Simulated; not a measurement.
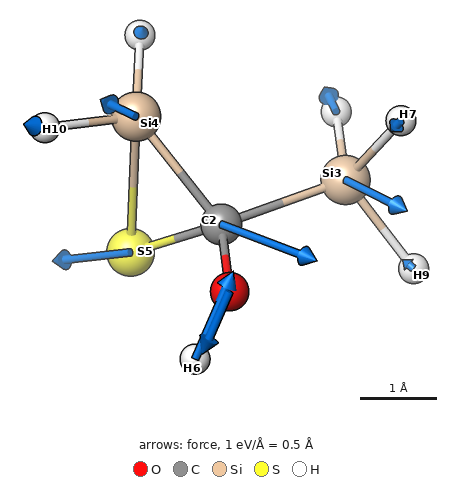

Starting geometry of CH6OSSi2 (coarse preliminary run) with the computed forces as blue arrows. The picture is a ball-and-stick view, seen at a tilt.

The start comes from a force field.

Level of theory: RKS PBE-D4/def2-SVP. Set-up: force threshold 0.03 eV/Å; at most 200 steps.

> Is this structure relaxed? If not, where do the atoms go?

It isn't relaxed: the largest force vector, on the C atom, is 3.37 eV/Å. The final displacements follow the starting forces only in part (cosine between the two patterns 0.36). Over 14 accepted moves (15 points after the start) the energy falls by 0.971 eV. The largest force component goes from 2.5 to 0.025 eV/Å. The line search rejected the trial step at point 12 of the run, counted from 0. The largest move after the best rigid fit is that of an H atom, 0.96 Å. By element the largest moves are H 0.96 Å, Si 0.48 Å, S 0.37 Å, O 0.16 Å, C 0.13 Å. Near-neighbour distances that change, for instance: C–S 1.699 → 1.985 Å, S–Si 2.244 → 2.120 Å, H–O 1.049 → 0.979 Å, H–Si 1.439 → 1.502 Å. Among the angles between lasting bonds that change: S–Si–H 99.8° → 120.1°, S–Si–H 102.0° → 117.7°, Si–C–S 78.6° → 66.3°. Among other motions, torsion angles change about C–O by about 80°.

The run behind this (11 atoms in its input) took 39 s of wall time on 4 threads of Arm Neoverse N1. Launch command: `dft run in.yaml --threads 4 --pin off --events-out ev --progress --plain --max-ram 10444MiB`. The host was shared, so the time is rough. The program was a development build.
